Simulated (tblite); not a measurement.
# Geometry relaxation of C5H11Si2 (part 3 of 4)

C5H11Si2, multiplicity 2, SMILES [CH2]C(=C)[SiH]1C[SiH2]C1; GFN2-xTB geometry optimisation, gas phase (tblite 0.8.0). It belongs to a series of runs on one base structure; here: H removed from sp3 C.

Geometry of the input (Å):
```
C  2.7604  -0.3149  0.8002
C  1.6404  0.0064  -0.0826
C  1.8873  0.4229  -1.3224
Si -0.0580  -0.2033  0.6112
C  -1.2061  1.2847  0.3772
Si -2.5828  -0.0030  0.1103
C  -1.2393  -1.2099  -0.4875
H  3.7807  -0.2029  0.4575
H  2.6038  -0.6606  1.8198
H  1.0722  0.6726  -2.0124
H  2.8847  0.5422  -1.7128
H  -0.0527  -0.6945  2.0284
H  -1.3308  1.9322  1.2519
H  -0.9802  1.8752  -0.5250
H  -3.2225  -0.4185  1.3851
H  -3.5549  0.3722  -0.9282
H  -1.3832  -2.2496  -0.1837
H  -1.0279  -1.1447  -1.5520
```

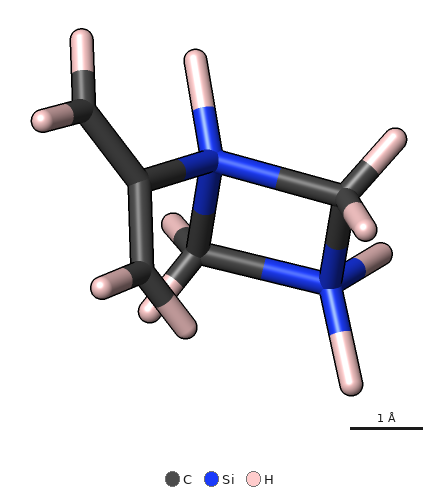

Fig. 1: The geometry at step 57 of the log (stick view, seen at a tilt).

**Trajectory as extended XYZ, continued**
```
18
Properties=species:S:1:pos:R:3:forces:R:3 step=45 energy=-534.07765
C     2.8149   -0.2756    0.6907    0.0020   0.0090  -0.0220
C     1.7271    0.0108   -0.1036   -0.0030   0.0060  -0.0120
C     1.8879    0.4514   -1.3995   -0.0180   0.0010  -0.0100
Si    0.0029   -0.2221    0.6509    0.0220   0.0210  -0.0190
C    -1.2452    1.2353    0.5675   -0.0300  -0.0140  -0.0220
Si   -2.6195    0.0705   -0.0926   -0.0430   0.0200  -0.0100
C    -1.2817   -1.2875   -0.2984   -0.0150   0.0140  -0.0010
H     3.8239   -0.1673    0.3294    0.0170   0.0070  -0.0210
H     2.6893   -0.6176    1.7014    0.0290   0.0000  -0.0050
H     1.0505    0.6792   -2.0356   -0.0270  -0.0200   0.0640
H     2.8686    0.5858   -1.8311   -0.0290  -0.0160   0.0500
H     0.1676   -0.6959    2.0316    0.0180  -0.0210   0.0520
H    -1.4557    1.7191    1.5181    0.0000  -0.0290  -0.0350
H    -0.9714    2.0277   -0.1259    0.0060  -0.0440   0.0010
H    -3.6276   -0.2606    0.9182    0.0290  -0.0030   0.0030
H    -3.3059    0.4967   -1.3142    0.0410   0.0120  -0.0290
H    -1.5132   -2.2443    0.1615   -0.0040   0.0200  -0.0080
H    -1.0215   -1.4993   -1.3332    0.0030   0.0380   0.0240
18
Properties=species:S:1:pos:R:3:forces:R:3 step=47 energy=-534.08013
C     2.8167   -0.2733    0.6870   -0.0110   0.0020  -0.0300
C     1.7244    0.0101   -0.1017   -0.0230   0.0010  -0.0110
C     1.8724    0.4516   -1.3983   -0.0110  -0.0020  -0.0150
Si    0.0039   -0.2282    0.6577    0.0000   0.0940   0.0090
C    -1.2451    1.2328    0.5722    0.0120   0.0030  -0.0120
Si   -2.6160    0.0734   -0.1109   -0.0180   0.0910   0.0180
C    -1.2821   -1.2882   -0.2937    0.0370  -0.0250  -0.0010
H     3.8238   -0.1643    0.3209    0.0180   0.0100  -0.0150
H     2.6931   -0.6168    1.6975    0.0480   0.0010  -0.0040
H     1.0274    0.6767   -2.0258   -0.0060  -0.0210   0.0630
H     2.8494    0.5871   -1.8365   -0.0220  -0.0050   0.0280
H     0.1875   -0.6977    2.0390   -0.0100  -0.0210   0.0280
H    -1.4598    1.7048    1.5300   -0.0080  -0.0430  -0.1000
H    -0.9608    2.0347   -0.1096   -0.0200  -0.0990   0.0510
H    -3.6321   -0.2513    0.8922    0.0010  -0.0100   0.0050
H    -3.2834    0.5060   -1.3417    0.0480   0.0000  -0.0140
H    -1.5161   -2.2374    0.1798   -0.0300  -0.0020  -0.0290
H    -1.0122   -1.5134   -1.3232   -0.0050   0.0250   0.0270
18
Properties=species:S:1:pos:R:3:forces:R:3 step=49 energy=-534.08352
C     2.8180   -0.2686    0.6763    0.0060  -0.0160  -0.0050
C     1.7176    0.0102   -0.1022   -0.0110  -0.0030   0.0200
C     1.8462    0.4523   -1.3991   -0.0010  -0.0110   0.0080
Si    0.0066   -0.2323    0.6710   -0.0220   0.0570   0.0640
C    -1.2432    1.2258    0.5810    0.0420   0.0150   0.0150
Si   -2.6080    0.0839   -0.1390    0.0400   0.0540   0.0230
C    -1.2797   -1.2897   -0.2819    0.0440  -0.0280   0.0140
H     3.8241   -0.1590    0.3065   -0.0060   0.0160  -0.0240
H     2.6989   -0.6142    1.6868    0.0650   0.0030   0.0010
H     0.9896    0.6723   -2.0097   -0.0220  -0.0020   0.0080
H     2.8169    0.5899   -1.8462    0.0180   0.0130  -0.0260
H     0.2122   -0.7025    2.0526   -0.0380  -0.0010  -0.0240
H    -1.4694    1.6736    1.5460   -0.0370   0.0000  -0.0610
H    -0.9432    2.0424   -0.0743   -0.0240  -0.0690   0.0200
H    -3.6423   -0.2356    0.8463   -0.0300  -0.0030  -0.0080
H    -3.2321    0.5221   -1.3908    0.0410  -0.0060   0.0090
H    -1.5252   -2.2245    0.2128   -0.0510  -0.0290  -0.0490
H    -0.9956   -1.5399   -1.3012   -0.0140   0.0110   0.0150
18
Properties=species:S:1:pos:R:3:forces:R:3 step=51 energy=-534.08557
C     2.8186   -0.2660    0.6667    0.0210  -0.0150   0.0140
C     1.7127    0.0116   -0.1041    0.0120  -0.0010   0.0280
C     1.8305    0.4529   -1.4023   -0.0010  -0.0070   0.0220
Si    0.0086   -0.2316    0.6830    0.0030  -0.0380   0.0250
C    -1.2400    1.2206    0.5897    0.0070   0.0100   0.0270
Si   -2.5997    0.0932   -0.1556    0.0440  -0.0410   0.0120
C    -1.2759   -1.2919   -0.2700   -0.0050  -0.0060   0.0180
H     3.8244   -0.1547    0.2960   -0.0170   0.0180  -0.0460
H     2.7055   -0.6114    1.6777    0.0590  -0.0020   0.0140
H     0.9656    0.6703   -2.0020   -0.0070   0.0040  -0.0130
H     2.7980    0.5933   -1.8561   -0.0060   0.0110  -0.0300
H     0.2219   -0.7062    2.0606   -0.0340   0.0030  -0.0040
H    -1.4804    1.6495    1.5566   -0.0530   0.0560   0.0270
H    -0.9325    2.0460   -0.0453   -0.0010   0.0110  -0.0430
H    -3.6552   -0.2239    0.8111   -0.0080   0.0180  -0.0420
H    -3.1889    0.5329   -1.4243    0.0360  -0.0060   0.0290
H    -1.5366   -2.2168    0.2357   -0.0410  -0.0310  -0.0430
H    -0.9852   -1.5615   -1.2822   -0.0100   0.0160   0.0060
18
Properties=species:S:1:pos:R:3:forces:R:3 step=53 energy=-534.08883
C     2.8221   -0.2644    0.6546    0.0190   0.0130   0.0100
C     1.7068    0.0130   -0.1028    0.0270  -0.0060   0.0040
C     1.8089    0.4526   -1.4040   -0.0100   0.0100   0.0200
Si    0.0105   -0.2332    0.7027    0.0380  -0.1010  -0.0710
C    -1.2357    1.2156    0.6046   -0.0510  -0.0030   0.0240
Si   -2.5848    0.1029   -0.1772    0.0020  -0.0950  -0.0050
C    -1.2713   -1.2968   -0.2522   -0.0570   0.0050   0.0090
H     3.8228   -0.1459    0.2741   -0.0020   0.0130  -0.0640
H     2.7257   -0.6081    1.6675    0.0350  -0.0090   0.0230
H     0.9318    0.6671   -1.9902    0.0580  -0.0040   0.0030
H     2.7719    0.5987   -1.8710   -0.0840  -0.0070   0.0040
H     0.2347   -0.7112    2.0720   -0.0210  -0.0140   0.0760
H    -1.5014    1.6233    1.5724   -0.0380   0.0980   0.0710
H    -0.9195    2.0501   -0.0102    0.0190   0.0730  -0.0600
H    -3.6753   -0.2056    0.7573    0.0290   0.0370  -0.0800
H    -3.1256    0.5472   -1.4676    0.0370  -0.0130   0.0610
H    -1.5571   -2.2104    0.2606   -0.0140  -0.0220  -0.0150
H    -0.9735   -1.5887   -1.2556    0.0110   0.0260  -0.0110
18
Properties=species:S:1:pos:R:3:forces:R:3 step=55 energy=-534.09619
C     2.8320   -0.2620    0.6354    0.0200   0.0640  -0.0120
C     1.6947    0.0117   -0.0900    0.0290  -0.0290  -0.0380
C     1.7596    0.4493   -1.3955   -0.0200   0.0340   0.0060
Si    0.0122   -0.2443    0.7417    0.0300  -0.0910  -0.1140
C    -1.2292    1.2096    0.6322   -0.0830  -0.0330  -0.0030
Si   -2.5509    0.1158   -0.2187   -0.0590  -0.0570  -0.0210
C    -1.2655   -1.3070   -0.2225   -0.0770  -0.0030  -0.0210
H     3.8158   -0.1245    0.2191    0.0250  -0.0090  -0.0440
H     2.7791   -0.6035    1.6529   -0.0050  -0.0060  -0.0110
H     0.8605    0.6565   -1.9537    0.1130  -0.0090   0.0150
H     2.7069    0.6068   -1.8947   -0.1400  -0.0300   0.0570
H     0.2610   -0.7221    2.1011   -0.0230  -0.0400   0.1610
H    -1.5441    1.5938    1.5962    0.0340   0.1050   0.0270
H    -0.8932    2.0530    0.0395    0.0220   0.0850   0.0100
H    -3.6974   -0.1694    0.6537    0.0190   0.0380  -0.0840
H    -3.0030    0.5722   -1.5401    0.0260  -0.0260   0.0830
H    -1.5967   -2.2054    0.2898    0.0320  -0.0080   0.0380
H    -0.9504   -1.6243   -1.2115    0.0560   0.0140  -0.0500
18
Properties=species:S:1:pos:R:3:forces:R:3 step=57 energy=-534.10101
C     2.8405   -0.2569    0.6198    0.0350   0.0700  -0.0330
C     1.6814    0.0057   -0.0732   -0.0140  -0.0470  -0.0170
C     1.7077    0.4456   -1.3778   -0.0150   0.0180   0.0030
Si    0.0106   -0.2625    0.7741   -0.0390   0.0140   0.0690
C    -1.2264    1.2076    0.6563    0.0240  -0.0310  -0.0660
Si   -2.5148    0.1220   -0.2542   -0.0420   0.0790  -0.0040
C    -1.2633   -1.3196   -0.2026    0.0300  -0.0240  -0.0680
H     3.8026   -0.1027    0.1599    0.0510  -0.0270   0.0190
H     2.8289   -0.5999    1.6388   -0.0140   0.0050  -0.0500
H     0.7960    0.6435   -1.9105   -0.0260   0.0160  -0.0440
H     2.6315    0.6106   -1.9088    0.0090  -0.0140   0.0300
H     0.2776   -0.7336    2.1371   -0.0540  -0.0250   0.0790
H    -1.5772    1.5906    1.6122    0.1050   0.0290  -0.0730
H    -0.8676    2.0555    0.0736   -0.0200  -0.0360   0.1260
H    -3.6978   -0.1352    0.5602   -0.1290  -0.0040   0.0020
H    -2.8873    0.5902   -1.5909   -0.0110  -0.0110  -0.0020
H    -1.6258   -2.2094    0.3028    0.0490   0.0010   0.0630
H    -0.9251   -1.6452   -1.1818    0.0590  -0.0140  -0.0350
18
Properties=species:S:1:pos:R:3:forces:R:3 step=59 energy=-534.10629
C     2.8389   -0.2505    0.6087    0.0110   0.0340  -0.0060
C     1.6767    0.0067   -0.0811   -0.0070  -0.0240  -0.0010
C     1.6948    0.4488   -1.3851   -0.0320   0.0060   0.0090
Si    0.0128   -0.2641    0.7820   -0.0190  -0.0260   0.0300
C    -1.2243    1.2022    0.6646   -0.0040   0.0150  -0.0040
Si   -2.5092    0.1299   -0.2708   -0.0210  -0.0010  -0.0060
C    -1.2606   -1.3233   -0.1938   -0.0150  -0.0210  -0.0470
H     3.8044   -0.1019    0.1556    0.0430  -0.0070  -0.0190
H     2.8220   -0.5964    1.6261    0.0050   0.0000  -0.0160
H     0.7788    0.6446   -1.9125   -0.0020   0.0140  -0.0390
H     2.6169    0.6139   -1.9191    0.0000  -0.0080   0.0210
H     0.2831   -0.7368    2.1455   -0.0430  -0.0110   0.0490
H    -1.5800    1.5648    1.6275    0.0720   0.0190  -0.0780
H    -0.8573    2.0666    0.1129   -0.0360  -0.0480   0.0720
H    -3.7165   -0.1226    0.5230   -0.0100   0.0270  -0.0810
H    -2.8466    0.5994   -1.6220    0.0050  -0.0370   0.0900
H    -1.6303   -2.1989    0.3361    0.0520   0.0510  -0.0090
H    -0.9125   -1.6761   -1.1626   -0.0010   0.0170   0.0350
18
Properties=species:S:1:pos:R:3:forces:R:3 step=61 energy=-534.11149
C     2.8416   -0.2384    0.5865    0.0000  -0.0200   0.0050
C     1.6618    0.0027   -0.0794   -0.0040   0.0130   0.0220
C     1.6483    0.4501   -1.3819   -0.0190  -0.0200   0.0080
Si    0.0125   -0.2775    0.8137    0.0070  -0.0130   0.0110
C    -1.2187    1.1932    0.6837    0.0190   0.0090   0.0450
Si   -2.4797    0.1408   -0.3037    0.0030  -0.0400   0.0170
C    -1.2550   -1.3321   -0.1761    0.0070   0.0120   0.0140
H     3.8000   -0.0891    0.1167   -0.0030   0.0100  -0.0210
H     2.8445   -0.5903    1.6020    0.0150   0.0060  -0.0050
H     0.7220    0.6392   -1.8925   -0.0280   0.0120  -0.0310
H     2.5574    0.6189   -1.9357    0.0210   0.0010   0.0200
H     0.2827   -0.7487    2.1802   -0.0280   0.0060  -0.0060
H    -1.5977    1.5411    1.6408    0.0150  -0.0180   0.0190
H    -0.8329    2.0733    0.1757   -0.0100  -0.0270  -0.0450
H    -3.7328   -0.0891    0.4283    0.0390   0.0320  -0.1030
H    -2.7305    0.6141   -1.6694   -0.0260  -0.0210   0.0460
H    -1.6494   -2.1863    0.3700    0.0340   0.0340  -0.0250
H    -0.8827   -1.7156   -1.1239   -0.0410   0.0250   0.0280
18
Properties=species:S:1:pos:R:3:forces:R:3 step=63 energy=-534.11399
C     2.8461   -0.2331    0.5721   -0.0060  -0.0170  -0.0170
C     1.6504   -0.0012   -0.0692   -0.0020   0.0200  -0.0010
C     1.6102    0.4472   -1.3721   -0.0110  -0.0180  -0.0040
Si    0.0105   -0.2891    0.8418    0.0280   0.0300   0.0090
C    -1.2134    1.1887    0.6996    0.0180  -0.0170   0.0280
Si   -2.4526    0.1449   -0.3235    0.0140   0.0140   0.0270
C    -1.2502   -1.3379   -0.1627    0.0340   0.0180   0.0280
H     3.7918   -0.0750    0.0775   -0.0270   0.0040   0.0050
H     2.8786   -0.5862    1.5872   -0.0050   0.0140  -0.0240
H     0.6746    0.6326   -1.8694   -0.0020  -0.0020   0.0060
H     2.5084    0.6218   -1.9439    0.0010  -0.0060   0.0480
H     0.2781   -0.7583    2.2090   -0.0170   0.0020  -0.0110
H    -1.6163    1.5373    1.6457    0.0180  -0.0420   0.0580
H    -0.8158    2.0704    0.2045    0.0100  -0.0220  -0.0610
H    -3.7350   -0.0629    0.3546   -0.0070   0.0130  -0.0620
H    -2.6428    0.6216   -1.6932   -0.0460   0.0040  -0.0380
H    -1.6670   -2.1834    0.3764    0.0220  -0.0080   0.0280
H    -0.8642   -1.7311   -1.0993   -0.0210   0.0130  -0.0180
18
Properties=species:S:1:pos:R:3:forces:R:3 step=64 energy=-534.11477
C     2.8467   -0.2317    0.5666   -0.0100  -0.0120  -0.0170
C     1.6468   -0.0015   -0.0673   -0.0080   0.0150   0.0010
C     1.5996    0.4462   -1.3702   -0.0140  -0.0120  -0.0040
Si    0.0103   -0.2914    0.8496    0.0310   0.0290   0.0020
C    -1.2122    1.1871    0.7055    0.0160  -0.0070   0.0090
Si   -2.4452    0.1469   -0.3297    0.0170   0.0280  -0.0010
C    -1.2487   -1.3396   -0.1575    0.0300   0.0100   0.0170
H     3.7885   -0.0708    0.0661   -0.0170   0.0030   0.0000
H     2.8873   -0.5843    1.5812   -0.0100   0.0090  -0.0130
H     0.6614    0.6308   -1.8631    0.0030  -0.0030   0.0070
H     2.4955    0.6224   -1.9449    0.0000  -0.0050   0.0410
H     0.2780   -0.7608    2.2161   -0.0120   0.0010  -0.0060
H    -1.6211    1.5327    1.6502    0.0200  -0.0410   0.0530
H    -0.8110    2.0703    0.2143    0.0000  -0.0370  -0.0440
H    -3.7376   -0.0546    0.3310   -0.0040   0.0120  -0.0600
H    -2.6160    0.6247   -1.7036   -0.0430  -0.0060  -0.0070
H    -1.6713   -2.1822    0.3819    0.0230  -0.0020   0.0320
H    -0.8598   -1.7381   -1.0912   -0.0220   0.0200  -0.0080
18
Properties=species:S:1:pos:R:3:forces:R:3 step=66 energy=-534.11710
C     2.8469   -0.2286    0.5501    0.0050   0.0070   0.0100
C     1.6369   -0.0009   -0.0621   -0.0290  -0.0150   0.0180
C     1.5725    0.4416   -1.3645   -0.0030   0.0260  -0.0160
Si    0.0119   -0.2943    0.8686    0.0090  -0.0200  -0.0190
C    -1.2089    1.1823    0.7216   -0.0040  -0.0120  -0.0380
Si   -2.4274    0.1535   -0.3444    0.0610   0.0180  -0.0550
C    -1.2433   -1.3420   -0.1441   -0.0030   0.0220   0.0010
H     3.7784   -0.0599    0.0366    0.0290   0.0050  -0.0390
H     2.9088   -0.5777    1.5626   -0.0200  -0.0200   0.0630
H     0.6305    0.6265   -1.8478   -0.0140  -0.0010  -0.0140
H     2.4661    0.6221   -1.9386    0.0200   0.0060  -0.0290
H     0.2786   -0.7664    2.2329    0.0030  -0.0030   0.0130
H    -1.6269    1.5160    1.6663    0.0100  -0.0050   0.0300
H    -0.8019    2.0656    0.2351   -0.0110  -0.0170   0.0070
H    -3.7456   -0.0316    0.2626   -0.0310   0.0020  -0.0210
H    -2.5557    0.6307   -1.7273   -0.0230  -0.0190   0.0500
H    -1.6754   -2.1769    0.3993    0.0000   0.0010   0.0440
H    -0.8543   -1.7538   -1.0719    0.0020   0.0260  -0.0070
18
Properties=species:S:1:pos:R:3:forces:R:3 step=68 energy=-534.11815
C     2.8482   -0.2275    0.5486    0.0020   0.0000   0.0140
C     1.6368   -0.0010   -0.0627    0.0030  -0.0020  -0.0110
C     1.5681    0.4424   -1.3652    0.0200   0.0190  -0.0090
Si    0.0147   -0.2958    0.8707   -0.0110  -0.0110  -0.0090
C    -1.2075    1.1797    0.7234   -0.0130  -0.0040   0.0020
Si   -2.4238    0.1562   -0.3503    0.0190  -0.0210   0.0340
C    -1.2417   -1.3409   -0.1416   -0.0140  -0.0010   0.0050
H     3.7813   -0.0601    0.0352   -0.0100   0.0020  -0.0200
H     2.9076   -0.5774    1.5623   -0.0090  -0.0060   0.0250
H     0.6252    0.6265   -1.8483   -0.0020  -0.0070   0.0040
H     2.4606    0.6234   -1.9418    0.0070   0.0040  -0.0180
H     0.2824   -0.7670    2.2357    0.0030  -0.0010   0.0030
H    -1.6258    1.5078    1.6712    0.0100  -0.0070  -0.0100
H    -0.7996    2.0649    0.2421   -0.0100   0.0000   0.0060
H    -3.7510   -0.0262    0.2442    0.0150   0.0030  -0.0200
H    -2.5568    0.6305   -1.7300   -0.0030   0.0040  -0.0100
H    -1.6753   -2.1715    0.4088    0.0020   0.0130   0.0090
H    -0.8521   -1.7575   -1.0673   -0.0090   0.0160   0.0060
```

Time and hardware: the GFN2-xTB geometry optimisation behind this (18 atoms in its input) took 0.72 s (wall time) on one thread of Arm Neoverse V1, with a peak memory of 0.18 GiB. The host was shared with other jobs.
